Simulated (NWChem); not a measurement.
**TDA-CAM-B3LYP/def2-TZVP (core potential) run of OZr (ZrO)**

Wanted: the excited states of OZr (ZrO). 

Program for the calculation: NWChem 7.3.0.

## Step 1: The molecule

The species is OZr (2 atoms), typed as a singlet with charge 0. As SMILES, `[O][Zr]`. Geometry: the measured bond length.

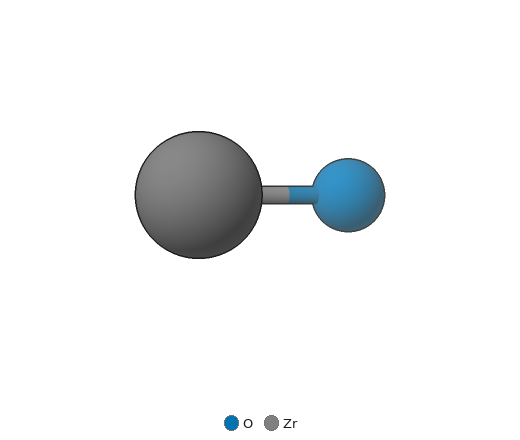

Viewed from a chosen angle; oxygen blue, zirconium grey.

## Step 2: The excited states at TDA-CAM-B3LYP/def2-TZVP (core potential)

ozr.nw

```
start ozr
memory stack 880 mb heap 220 mb global 1100 mb

geometry noautosym nocenter noautoz
   O        0.000000       0.000000       0.000000
   Zr       0.000000       0.000000       1.711600
end

basis spherical bse
   * library def2-TZVP
end

ecp bse
   Zr library def2-TZVP
end

dft
   xc xcamb88 1.00 lyp 0.81 vwn_5 0.19 hfexch 1.00
   cam 0.33 cam_alpha 0.19 cam_beta 0.46
   grid medium
   convergence energy 1e-08
   direct
   maxiter 100
   mulliken
   print low
end

tddft
   cis
   nroots 4
   notriplet
end

task tddft energy
```

Run with:

```bash
$ nwchem ozr.nw > ozr.out
```

What it wrote:

```text
Northwest Computational Chemistry Package (NWChem) 7.3.0
             --------------------------------------------------------

           Job information
           ---------------

    nwchem branch   = 7.3.0
    use scalapack   = T
    input           = ozr.nw
    prefix          = ozr.
    data base       = ./ozr.db
    status          = startup
    nproc           =        1

           Memory information
           ------------------

    heap     =     28835840 doubles =      220.0 Mbytes
    stack    =    115343357 doubles =      880.0 Mbytes
    global   =    144179200 doubles =     1100.0 Mbytes (distinct from heap & stack)
    total    =    288358397 doubles =     2200.0 Mbytes
    verify   = yes
    hardfail = no

           Directory information
           ---------------------

  0 permanent = .
  0 scratch   = .

[... 89 lines left out ...]
   convergence    iter        energy       DeltaE   RMS-Dens  Diis-err    time
[... 16 lines left out ...]
           Coulomb energy =      103.051957485048
[... 100 lines left out ...]
  Convergence criterion met
[... 11 lines left out ...]
     Magnetic Dipole                               0.0000000000
[... 21 lines left out ...]
     Magnetic Dipole                               0.0000000000
[... 21 lines left out ...]
     Magnetic Dipole                               0.0000001359
[... 23 lines left out ...]
     Magnetic Dipole                               0.0000001359
[... 2 lines left out ...]
          sigma_e =   1.6423 Angstrom
          sigma_h =   1.9838 Angstrom
         |d_h->e| =   0.2065 Angstrom
            d_exc =   2.5826 Angstrom
            d_CD1 =   0.5480 Angstrom
            d_CD2 =  -1.6066 Angstrom
            d_CD3 =   2.7891 Angstrom
     Pearson C.C. =   0.0009

     Occ.   10  a   ---  Virt.   14  a        0.85957
     Occ.   10  a   ---  Virt.   17  a       -0.48893
     Occ.   10  a   ---  Virt.   21  a       -0.10809
     Occ.   10  a   ---  Virt.   25  a        0.06812

              Target root =      1
          Target symmetry = none
      Ground state energy =   -122.208147388893
        Excitation energy =      0.025249127410

  stored tddft:energy   -122.18289826148268

 Task  times  cpu:      103.0s     wall:      103.0s
 Total times  cpu:      103.0s     wall:      103.0s
```

It took 1.7 min on 1 thread of AMD EPYC 7R43 (Zen 3), shared host; peak memory 0.1 GiB.

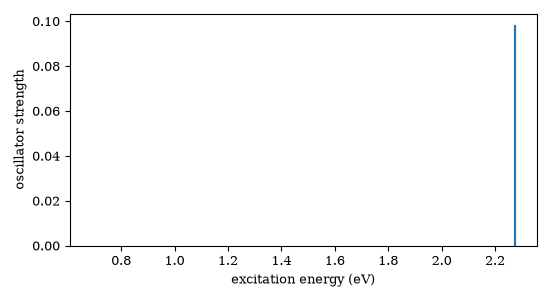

Vertical excitations as sticks.

The roots found:

| excited state | energy (eV) | strength | label |
| --- | --- | --- | --- |
| 1 | 0.687 | 0.0000 | singlet a |
| 2 | 0.687 | 0.0000 | singlet a |
| 3 | 2.276 | 0.0985 | singlet a |
| 4 | 2.276 | 0.0985 | singlet a |

## Step 3: Summary of results

Level: TDA-CAM-B3LYP/def2-TZVP (core potential).

| quantity | value |
| --- | --- |
| ground-state or mean-field energy | -122.20815 Eh |
| lowest singlet excitation energy | 0.69 eV |

What this shows: The brightest of the 4 transitions from the ground state lies at 2.28 eV (545 nm, f = 0.197, degenerate roots summed); the lowest, at 0.69 eV, has f = 0.000.
